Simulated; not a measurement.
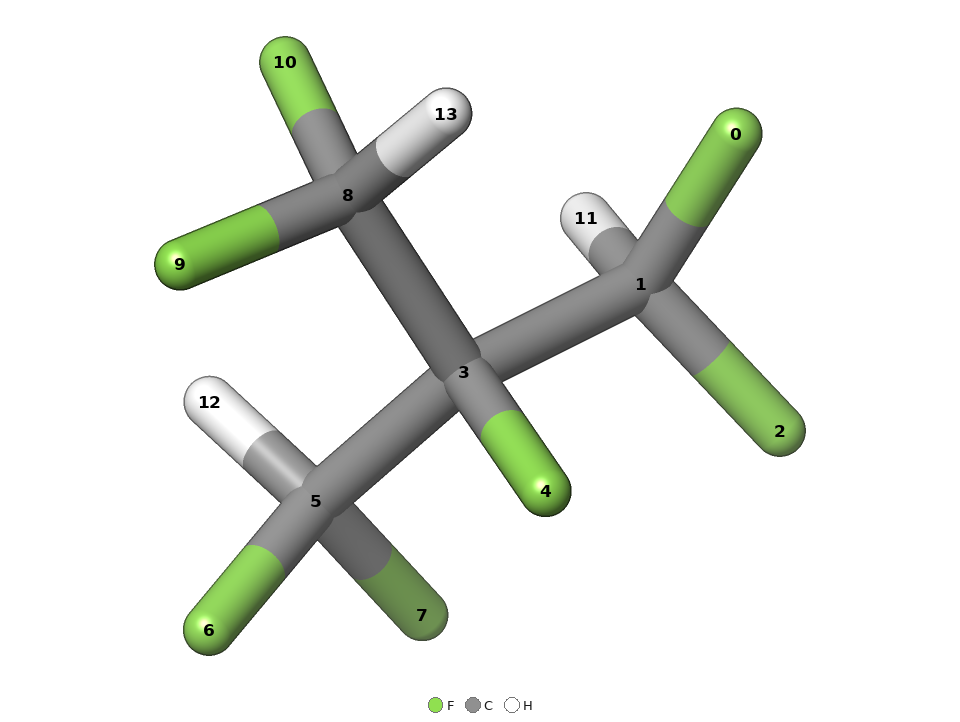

Starting geometry of the run. Atoms are numbered from 0, in the order of the input.

Input file:

```yaml
crystal:
  periodic: [false, false, false]
  atoms:
    - {symbol: F, position_ang: [-1.787347, -0.439485, 1.443068]}
    - {symbol: C, position_ang: [-1.344900, 0.358059, 0.439800]}
    - {symbol: F, position_ang: [-1.637086, 1.622104, 0.770082]}
    - {symbol: C, position_ang: [0.177373, 0.189186, 0.297995]}
    - {symbol: F, position_ang: [0.785339, 0.820682, 1.340397]}
    - {symbol: C, position_ang: [0.677939, 0.771194, -1.035275]}
    - {symbol: F, position_ang: [1.990516, 1.029257, -0.952536]}
    - {symbol: F, position_ang: [0.043116, 1.929803, -1.316974]}
    - {symbol: C, position_ang: [0.527573, -1.299937, 0.395820]}
    - {symbol: F, position_ang: [1.831240, -1.499899, 0.141799]}
    - {symbol: F, position_ang: [-0.187901, -1.969793, -0.543979]}
    - {symbol: H, position_ang: [-1.877644, 0.086273, -0.476148]}
    - {symbol: H, position_ang: [0.499116, 0.071922, -1.859114]}
    - {symbol: H, position_ang: [0.289564, -1.698568, 1.383865]}
basis:
  gaussian: {orbitals: def2-SVP}
hamiltonian: {xc: {name: r2SCAN}}
md: {timestep: 0.5 fs, n_steps: 30, ensemble: nve, temperature: 300, initial_velocities: maxwell_boltzmann, seed: 633}
```

It was started with:

```sh
dft run in.yaml --threads 4 --pin off --events-out ev --progress --plain --max-ram 66560MiB --backend cpu
```

What the program printed (its end):

```
mean field -23186.07350196 eV, -852.0724851118 hartree, gradient 2.6e-5 eV, S^2 0.000000; 1 other end points of the search recorded, 0 dependent functions left out
the calculation of the forces begins
reference -23186.07350825 eV, -852.0724853430 hartree; 45, 45 occupied and 124, 124 virtual orbitals, 1842 factors
md step    30: t =    15.00 fs  T =   157.4 K  F+E_penalty+E_count = -23186.07350196 eV  E_kin = 0.244117 eV  conserved = -23185.82938446 eV  (30 SCF iters)
Total energy: -23186.07350825 eV, -852.0724853430 hartree
Atom 0 at    -1.763121    -0.396801     1.480066 Å, force     0.124718     0.044246    -0.141006 eV/Å
Atom 1 at    -1.324669     0.373509     0.448181 Å, force    -1.312897    -0.078164    -1.163444 eV/Å
Atom 2 at    -1.628459     1.667799     0.749348 Å, force     0.546840    -0.672998    -0.076675 eV/Å
Atom 3 at     0.186164     0.172541     0.274241 Å, force    -0.549437     0.009930     0.158100 eV/Å
Atom 4 at     0.719788     0.724343     1.408026 Å, force     0.757222     0.669386    -0.305957 eV/Å
Atom 5 at     0.659253     0.786877    -1.080051 Å, force     0.364133     0.093656     1.208215 eV/Å
Atom 6 at     1.977932     1.034535    -0.940560 Å, force    -0.037378     0.303013    -0.263545 eV/Å
Atom 7 at    -0.005753     1.943212    -1.364668 Å, force     0.378285    -0.496915     0.105044 eV/Å
Atom 8 at     0.562710    -1.317878     0.379771 Å, force    -0.226980     0.479176     0.626030 eV/Å
Atom 9 at     1.890734    -1.530941     0.170247 Å, force    -0.816250     0.142786    -0.270544 eV/Å
Atom 10 at    -0.183306    -1.951060    -0.572130 Å, force     0.449346    -0.390746     0.300172 eV/Å
Atom 11 at    -1.902507     0.098667    -0.498396 Å, force     0.516255     0.125480     0.948525 eV/Å
Atom 12 at     0.514929     0.064058    -1.897322 Å, force    -0.167650    -0.019678    -0.145861 eV/Å
Atom 13 at     0.323381    -1.632135     1.438685 Å, force    -0.026206    -0.209171    -0.979053 eV/Å
Dipole moment:    -0.175502    -0.349369    -0.247600 e Å
```

Self-consistency was reached.

The calculation behind this (14 atoms in its input) took 1.8 min on 4 threads of AMD EPYC 7R13. The host was shared, and the program was a development build.
